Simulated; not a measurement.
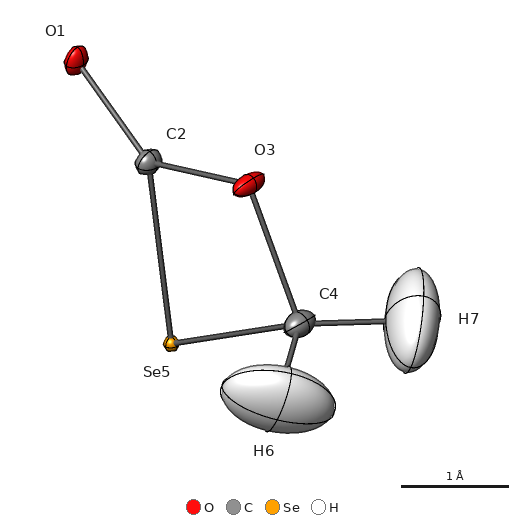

Displacement ellipsoids at the 50 % level, enlarged 2 times, from the internal vibrations of the free molecule (harmonic, no overall translation or rotation; no half-axis is drawn under 0.075 Å). Vibrations computed with RKS PBE0-D4/def2-TZVP. Temperature: 298 K.

Question. Which atom has the largest mean-square displacement?

Answer. H6, H7, with U_eq = 0.0181 Å².

Question. Does H7 move more along its bond or across it?

Answer. Across it: the root-mean-square amplitude is 0.088 Å along the bond and up to 0.178 Å across, since bending and torsion are softer than stretching.

List U_eq and the three principal root-mean-square amplitudes for each kind of atom.

```
  atom  U_eq (Å²)   rms amplitudes (Å)
    O1     0.0018  0.029, 0.042, 0.051
    C2     0.0017  0.035, 0.041, 0.046
    O3     0.0021  0.031, 0.038, 0.063
    C4     0.0022  0.039, 0.043, 0.058
   Se5    0.00015  0.006, 0.010, 0.018
H6, H7     0.0181  0.082, 0.127, 0.178
```

The PBE0-D4/def2-TZVP vibrational analysis behind this (7 atoms in its input) took 74 s of wall time on 4 threads of virtual AMD Turin. The host was shared, so the time is rough. The program was a development build.
